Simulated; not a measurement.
## Redistribution: C3H5F3 + C2H3IO → C2H2F3I + C3H6O

Gas-phase species: C3H5F3 (1,1,1-trifluoropropane) `CCC(F)(F)F`, singlet; C2H3IO (acetyl iodide) `CC(=O)I`, singlet; C2H2F3I (1,1,1-trifluoro-2-iodoethane) `FC(F)(F)CI`, singlet; C3H6O `CC(C)=O`, singlet. The partners trade CH3 for I; both sit on C, so the bond types are kept.

Shapes, held fixed at every level: PBE0-D4/def2-TZVP. Programs: an electronic-structure code. The zero-point and thermal change to 298 K, harmonic and unscaled (PBE0-D4/def2-TZVP), is -2.5 kJ/mol.

| level | kind | ΔH(298 K) (kJ/mol) | less CCSD(T)/def2-TZVPP |
| --- | --- | --- | --- |
| HF/def2-TZVPP | Hartree–Fock | +17.2 | -13.5 |
| SPW92/def2-TZVPP | LDA | +45.7 | +15.0 |
| PBE0-D4/def2-TZVPP | global hybrid | +36.4 | +5.7 |
| r2SCAN0-D4/def2-TZVPP | global hybrid | +37.3 | +6.6 |
| B2PLYP/def2-TZVPP | double hybrid | +38.3 | +7.6 |
| MP2/def2-SVP | perturbation theory | +45.0 | +14.3 |
| CCSD(T)/def2-SVP | coupled cluster or CI | +39.3 | +8.6 |
| CCSD(T)/def2-TZVPP | coupled cluster or CI | +30.7 | 0.0 |

The highest level, CCSD(T)/def2-TZVPP, gives ΔH(298 K) = +30.7 kJ/mol; the levels span +17.2 to +45.7. The column of differences is taken from that level and isn't an error. No measured value is set beside it here. For atoms past krypton def2 sets carry core potentials with scalar relativity. Outer-core shells of I are correlated, in sets that cover them unevenly. CCSD(T)/def2-TZVPP lies outside the range of the other correlated levels here, so it shouldn't be taken on trust.

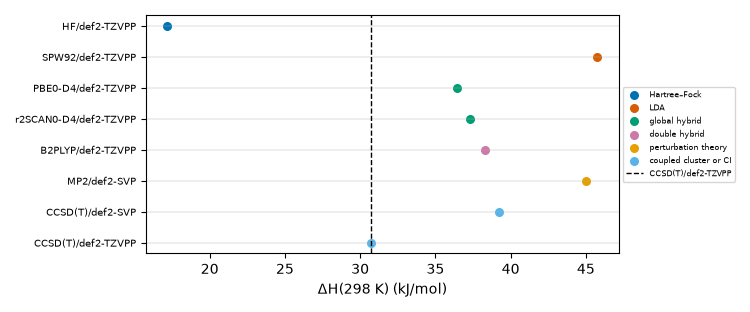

The values of the table, level by level.

Run times: 28 timed runs behind this (inputs of 7 to 11 atoms) needed 0.8 s to 4.8 min of wall time each (median 5.8 s), on 2 to 4 threads of various AMD EPYC and Arm Neoverse processors (where recorded), plus one NVIDIA H100 GPU for 2 of the runs. Some hosts and some GPUs were shared, so the times are rough. The program was a development build.
